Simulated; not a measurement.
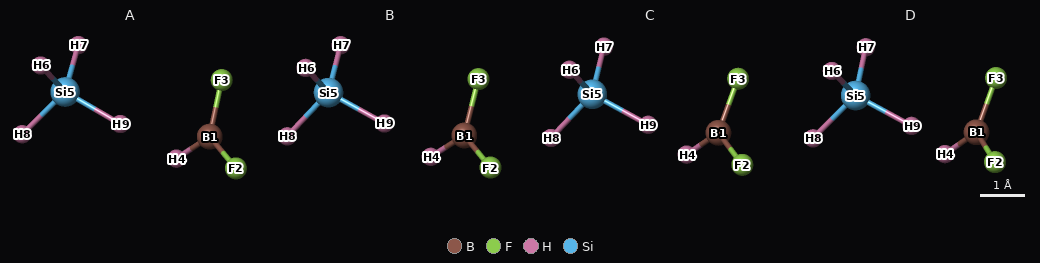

4 geometries from one relaxation of BSiH5F2, in shuffled order. Style: ball-and-stick. Shown at a tilt.

The run was meant to prepare an end point of a later path (reaction) calculation, from a guessed geometry; whether the relaxed structure still is that end point isn't judged here.

The calculation used an electronic-structure code, RKS PBE0-D4/6-31G*. Set-up: no spin polarisation; force threshold 0.03 eV/Å; at most 50 steps.

### Order the frames from highest to lowest energy.

D, C, B, A. They are steps 0, 1, 3, 5, at +0.146 eV, +0.073 eV, +0.022 eV relative to the last. The largest move after the best rigid fit is that of F2, 0.56 Å. By element the largest moves are F 0.56 Å, B 0.34 Å, H 0.31 Å, Si 0.27 Å. Some distances before and after: Si5–H9 1.473 → 1.489 Å. Over 5 geometry steps the energy falls by 0.146 eV. Largest force component: 0.48 eV/Å at the start, 0.014 eV/Å at the end.

Time and hardware: a run of the PBE0-D4/6-31G* relaxation behind this (9 atoms in its input) took 18 s on 2 threads of Intel Xeon Platinum 8175M (Skylake/Cascade Lake), with a peak memory of 0.16 GiB. The host was shared, so the time is rough. The program was a development build.
